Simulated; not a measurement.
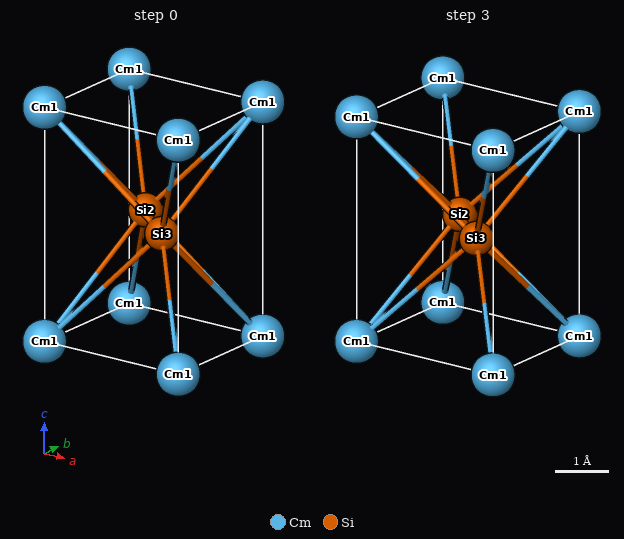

The structure of a crystal of CmSi2 (built on the AlB2 type) (coarse preliminary run) before (left) and after (right) a relaxation, at one scale.

Style: ball-and-stick. Shown: the cell of the calculation, slightly off an axis.

Level of theory: DFT PBE+U, scalar-relativistic, plane waves, PAW.

The input:
```yaml
crystal:
  lattice:
    - [4.1549362705, 0.0, 0.0]
    - [-2.0774681353, 3.5982803614, 0.0]
    - [0.0, 0.0, 4.4988073689]
  atoms:
    - { symbol: Cm, position: [0.0, 0.0, 0.0], spin: 7.65 }
    - { symbol: Si, position: [0.3333333333, 0.6666666667, 0.5] }
    - { symbol: Si, position: [0.6666666667, 0.3333333333, 0.5] }
basis:
  ecutwfc: 420
  ecutrho_ratio: 4
kpoints:
  mp_grid: { grid: [6, 6, 4] }
hamiltonian:
  xc: pbe
  hubbard: { sites: [{ species: Cm, l: f, u_eff: 4.0 }] }
scf:
  occupations: { method: gaussian, width: 0.05 }
  lower_state_search: "off"
output:
  forces: true
  stress: true
  eigenvalues: true
  populations: true
magnetization:
  spin_polarized: true
relax:
  f_tol: 0.04
  max_steps: 40
  cell: { stress_tol: 0.4, fix: [volume] }
checkpoint:
  read: start.run
  write: ck
  compress: false
  write_wavefunctions: false
  write_every: 100000
```

**What changed between the two?**

The energy falls by 15.0 meV per atom in 2 accepted moves (3 points after the start). All forces vanish by symmetry, so only the cell relaxes. The pressure goes from −7.16 to −7.70 GPa. At 1 point the geometry stayed and the basis and grid were re-selected for the new cell (energy shift of less than 0.05 meV per atom at most each time). The atoms keep their places relative to the cell (all moves are under 0.005 Å). The drawn cell changes at constant volume: a = b 4.155 → 4.243 Å (+2.1 %), c 4.499 → 4.315 Å (−4.1 %). Near-neighbour distances that change, for instance: Si2–Si3 2.399 → 2.449 Å, Cm1–Si2 3.289 → 3.264 Å. The space group stays P6/mmm (No. 191). The run may lie on a higher electronic state than the lowest, so the end point isn't shown to be the ground-state structure.

The PBE+U fixed-volume relaxation behind this (3 atoms in its input) took 24 s of wall time on 4 threads (processor not recorded). The program was a development build.
